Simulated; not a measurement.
# Random alloy of the zinc-blende GaP-GaAs line, x = 0.625 (64 atoms), relaxed: mesh and functional compared

Which bonds does the relaxation leave, and how do the Kohn-Sham gap, forces and pressure change with k-mesh and functional?

Calculated with an electronic-structure code: Kohn-Sham DFT, PBE, PAW (set soft_2), plane waves; cutoff 420 eV, Γ point, fermi-dirac smearing of 0.025 eV.

**The cell**

The cell holds 64 atoms: 32 Ga, 20 As and 12 P. Cell: a = 11.320 Å, b = 11.320 Å, c = 11.320 Å, α = 90.0°, β = 90.0°, γ = 90.0°. It derives from GaP (zinc-blende GaP-GaAs) and GaAs, repeated 2×2×2. Zinc-blende GaP-GaAs: 64 atoms, 20 of 32 P sites given to As at random, cell and internal coordinates interpolated linearly between the end members (Vegard's rule); not relaxed, displaced by a Gaussian of 0.02 Å. Lattice constants are starting values near those of PBE.

Cell and atoms were relaxed with PBE. The walk converged after 3 steps by the program's count, with a largest force component of 0.0138 eV/Å; it began at an r.m.s. force component of 0.33 eV/Å. The edges went from 11.320, 11.320, 11.320 to 11.320, 11.315, 11.317 Å, and the volume from 22.665 to 22.648 Å³ an atom (-0.1 %).

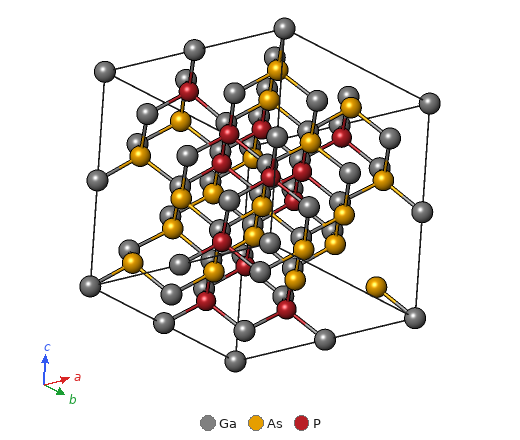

The relaxed cell. Bonds to atoms that aren't drawn are left out. Some periodic images of atoms are drawn too.

The input of the reference single point:

```yaml
crystal:
  lattice:
    - [11.31993, 0.00025, 0.00079]
    - [0.00025, 11.31471, 0.00014]
    - [0.00079, 0.00014, 11.31679]
  atoms:
    - { symbol: Ga, position: [0.00041, 0.99922, 0.99937] }
    - { symbol: As, position: [0.12633, 0.12278, 0.12614] }
    - { symbol: Ga, position: [0.99746, 0.24575, 0.25422] }
    - { symbol: As, position: [0.12548, 0.37459, 0.37518] }
    [... 58 atom lines left out ...]
    - { symbol: Ga, position: [0.74536, 0.74669, 0.50293] }
    - { symbol: As, position: [0.87281, 0.87589, 0.62432] }
kpoints:
  mp_grid: { grid: [1, 1, 1] }
hamiltonian:
  xc: pbe
scf:
  occupations: { method: fermi_dirac, width: 0.025 }
output:
  forces: true
  stress: true
  populations: true
  dos:
    method: { smearing: { sigma: 0.08 } }
    de: 0.05
    projected: { site_lists: { As: [As], Ga: [Ga], P: [P] } }
  eigenvalues: true
  write_density: true
  write_potential: true
  volumetric_format: npy
```

**Bonds after relaxation**

Bonds by pair of elements; cutoffs follow the first minimum of g(r), held within bounds set by covalent radii, and pairs that aren't listed don't count as bonded:

```csv
pair A-B,cutoff (Å),bonds,mean length (Å),spread (Å),shortest (Å),B about A,A about B
Ga-As,2.88,80,2.48,0.009,2.46,2.5,4
Ga-P,2.83,48,2.41,0.009,2.39,1.5,4
```

How many atoms have how many bonded neighbours:

```csv
element,mean,4
As,4,20
Ga,4,32
P,4,12
```

**Levels of theory**

Single points at the relaxed geometry:

| functional | k-mesh | Kohn-Sham gap (eV) | pressure (GPa) | r.m.s. force component (eV/Å) | SCF cycles | time |
| --- | --- | --- | --- | --- | --- | --- |
| PBE | 1×1×1 | 0.608 | -0.01 | 0.005 | 9 | 1.8 min |
| PBE | 2×2×2 | 0.623 | -0.21 | 0.011 | 9 | 12 min |
| HSE06 | 1×1×1 | 1.552 | -2.04 | 0.017 | 24 | 22 min |
| r2SCAN | 1×1×1 | 1.098 | -2.61 | 0.018 | 9 | 2.9 min |
| PBEsol | 1×1×1 | 0.534 | -2.86 | 0.011 | 8 | 82 s |

The gap is that between the highest filled and lowest empty Kohn-Sham level on the run's k-points. Cutoffs: 420 eV for PBE, HSE06 and PBEsol; 500 eV for r2SCAN. Times come from shared hosts and are rough.

**Findings**

The Kohn-Sham gap is 0.61 eV with PBE on the 1×1×1 mesh and 0.62 eV on 2×2×2. On the 1×1×1 mesh HSE06 changes the gap by +0.94 eV against PBE. Carrying that shift over to the 2×2×2 mesh gives 0.62 + 0.94 = 1.57 eV, an estimate that takes the shift to be alike at all k-points. On the reference's mesh the gap changes with r2SCAN by +0.49 eV and PBEsol by -0.07 eV. Against the reference the pressure changes with HSE06 by -2.0 GPa, r2SCAN by -2.6 GPa and PBEsol by -2.9 GPa; a negative change means a smaller volume than PBE would take. The denser mesh moves the energy by -86.8 meV/atom and the pressure by -0.20 GPa, so the reference mesh, on which the relaxation ran, isn't converged.

Limits: All single points share the geometry relaxed with PBE. One random arrangement of the atoms on their sites. In some runs the program notes that it cut back its work space to fit the memory limit, the exchange threshold is loose for the stress and the SCF threshold is loose for the stress. Spin–orbit coupling is left out; it splits the top valence bands of compounds with Ge, As, Se, Sb or Te and narrows their gaps.

Measured cost of this study's runs, whether or not they are used above (Ga8As5P3, 64 atoms), all on 4 threads of Intel Xeon at 2.50GHz (Skylake/Cascade Lake), shared host:

| run | level | k-mesh | cutoff | wall time |
| --- | --- | --- | --- | --- |
| SCF | PBE | 1×1×1 | 420 eV | 48 s |
| cell relaxation | PBE | 1×1×1 | 420 eV | 3.7 min |
| SCF and DOS | PBE | 1×1×1 | 420 eV | 1.8 min |
| SCF and DOS | PBE | 2×2×2 | 420 eV | 12 min |
| SCF and DOS | HSE06 | 1×1×1 | 420 eV | 22 min |
| SCF and DOS | r2SCAN | 1×1×1 | 500 eV | 2.9 min |
| SCF and DOS | PBEsol | 1×1×1 | 420 eV | 82 s |

[Logs are printed without paths, hosts, clocks, repeated set-up lines and the standing remarks that a program may print on its own settings, such as how far it seeks lower states.]

[Hosts, paths, dates, database ids (printed as entryN), source tags and the programs' standing remarks are cut or masked in the printed files.]
